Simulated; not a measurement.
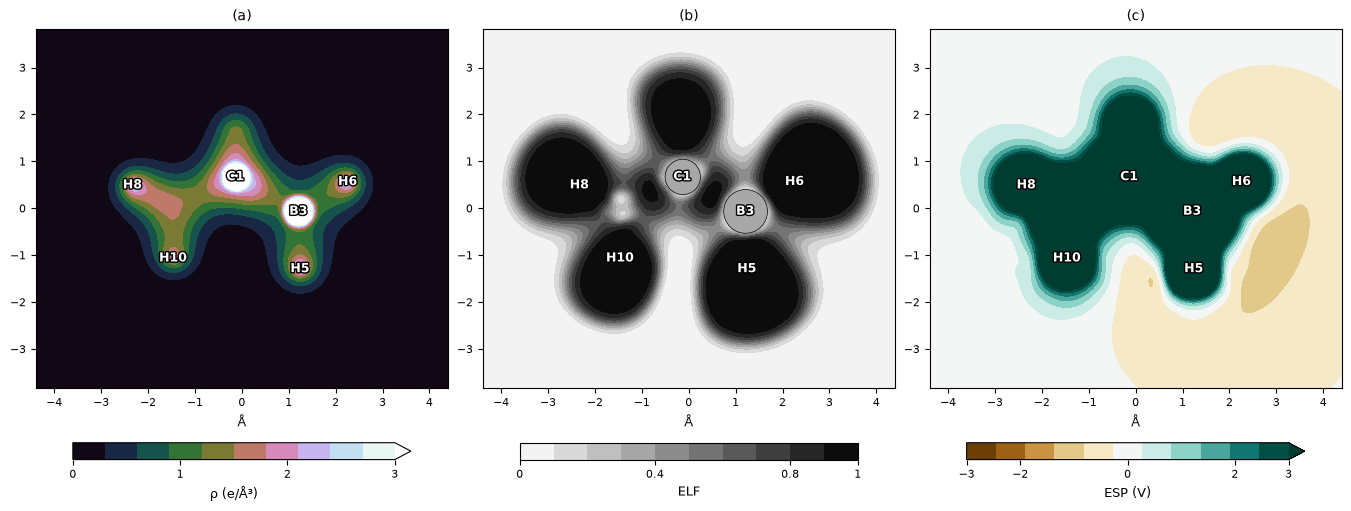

Figure. C2H6BCu. (a) electron density; (b) electron localisation function; (c) electrostatic potential on the plane of atoms H5, B3 and H6. Grey discs cover the atomic cores in the ELF map.

Geometry: PBE-D3(BJ)/def2-SVP.

Level of theory: isolated molecule in a Gaussian basis; Kohn-Sham density functional theory, functional PBE0.

Input

```
crystal:
  periodic: [false, false, false]
  atoms:
    - {symbol: C, position_ang: [0.468569, 0.041020, -0.206859]}
    - {symbol: C, position_ang: [0.404204, 1.355924, -0.953346]}
    - {symbol: B, position_ang: [1.449658, -1.095244, -0.511755]}
    - {symbol: Cu, position_ang: [1.802200, 0.016404, 1.261003]}
    - {symbol: H, position_ang: [2.380414, -0.917901, -1.290651]}
    - {symbol: H, position_ang: [1.259584, -2.215421, -0.047642]}
    - {symbol: H, position_ang: [-0.472087, -0.201396, 0.334902]}
    - {symbol: H, position_ang: [0.104649, 2.218994, -0.321507]}
    - {symbol: H, position_ang: [-0.365965, 1.282687, -1.754976]}
    - {symbol: H, position_ang: [1.364799, 1.599832, -1.449734]}
basis:
  gaussian:
    orbitals: def2-TZVPD
magnetization:
  spin_polarized: false
hamiltonian:
  xc: pbe0
output: {forces: true, orbitals: {seedname: orbitals}}
```

Launched as:

```sh
dft run input.yaml --threads 2 --pin off --max-ram 4350MiB --events-out events.jsonl --progress --plain --runs-dir runs
```

**Describe what can be read from this map.**

- Atoms in the plane: C, B and H.
- C–B (1.53 Å): ρ is about 1.5 e/Å³ halfway; the ELF peaks at about 0.95 between the atoms: a covalent bond.
- B–H (1.23 Å): the density is about 1.1 e/Å³ at the midpoint; the ELF climbs to about 1 towards the hydrogen, as it does in any bond to H: a covalent bond by its length.
- Outside the dense part of the molecule the potential is most negative (−1.2 V) near H5.

Time and hardware: the run behind this (10 atoms in its input) took 5.4 s on 2 threads of Intel Xeon Platinum 8375C (Ice Lake). The host was shared, so the time is rough. The program was a development build.
